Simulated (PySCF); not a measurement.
**C5H6FNSi: density, localisation and related maps**

The calculation's input:

```
{"job": {"kind": "uv", "xc": "wB97X-D", "basis": "def2-SVPD", "nstates": 8, "ntriplets": 3}, "charge": 0, "multiplicity": 1}
N     -1.446947     1.743007     1.715331
C     -1.513560     0.956800     0.887881
C     -1.580898    -0.033361    -0.149910
C     -0.180034    -0.513460    -0.539048
F     -0.355833    -1.447753    -1.565688
C      0.618741    -1.081569     0.605770
C      1.703948    -0.306585     0.681638
Si     1.271167     0.775805    -0.806564
H     -2.179662    -0.880537     0.203670
H     -2.074294     0.396015    -1.027020
H      0.329043    -1.930345     1.205450
H      2.497992    -0.383839     1.405356
H      0.899681     2.169908    -0.599312
H      2.009976     0.535440    -2.039720
```

Run with:

```sh
OMP_NUM_THREADS=1 python probes_run.py task.json out
```

Geometry: GFN2-xTB.

Computed with PySCF, wB97X-D/def2-SVPD, SCF density, gas phase.

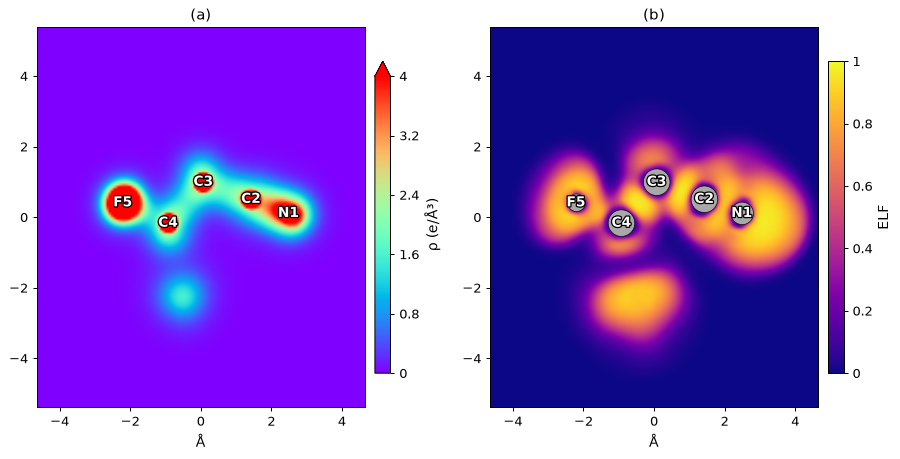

Figure 1. (a) total electron density; (b) electron localisation function on the plane of atoms C3, C4 and F5. Grey discs cover the atomic cores in the ELF map.

Q: What does the map show?

A: The section cuts through N, C and F sites. C–N (1.14 Å): ρ is about 3.6 e/Å³ halfway; the ELF peaks at about 0.85 between the atoms (a short, multiple covalent bond). C–F (1.40 Å): ρ is about 2 e/Å³ halfway, with its minimum of 1.5 e/Å³ about 0.5 Å from C; the ELF peaks at about 0.85 between the atoms: a shared but strongly polarised pair. C–C (1.44 Å): ρ is about 1.9 e/Å³ halfway; the ELF peaks at about 0.95 between the atoms: a covalent bond. C–C (1.53 Å): ρ at the midpoint is about 1.7 e/Å³; the ELF peaks at about 0.95 between the atoms: a covalent bond. The ELF also peaks beside N1 and F5, away from the bonds: lone-pair regions.

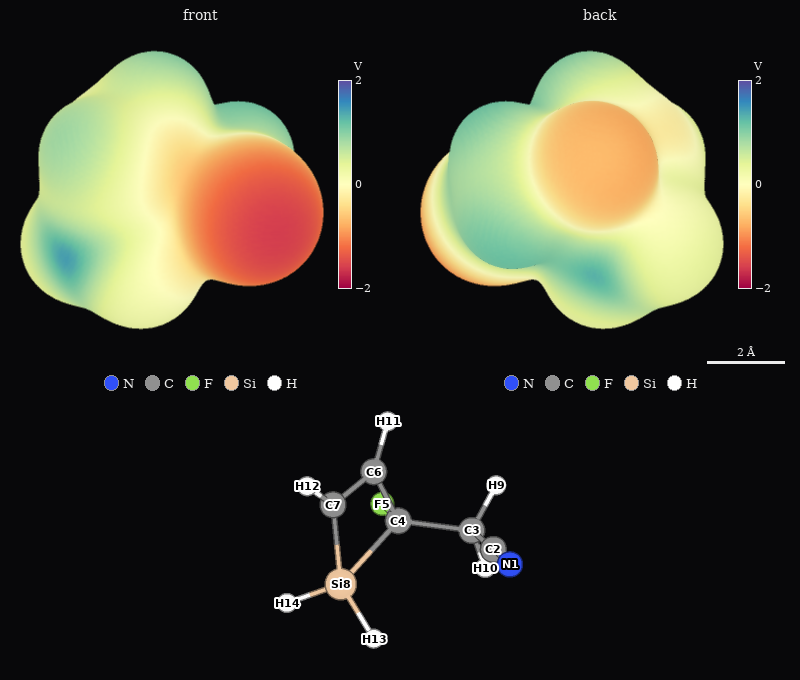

Figure 2. The electrostatic potential painted on the density surface at 0.001 e/bohr³, seen from the front and from behind; red is negative and blue positive. The bare structure is drawn below in the same view.

Q: Which sites attract a positive test charge, and which a negative one?

A: A positive charge is drawn to the negative regions and a negative charge to the positive ones. The most negative region (about −1.6 V) lies over N1, the most positive (about +1.3 V) over Si8. N1 is a likely acceptor of a hydrogen bond.

Q: What dipole moment does the calculation give?

A: Its dipole moment is 1.92 D.

Time and hardware: the TDDFT wB97X-D/def2-SVPD run behind this (14 atoms in its input) needed 89 s of wall time on one thread of Arm Neoverse N1, with a peak memory of 0.91 GiB. The host was shared with other jobs.
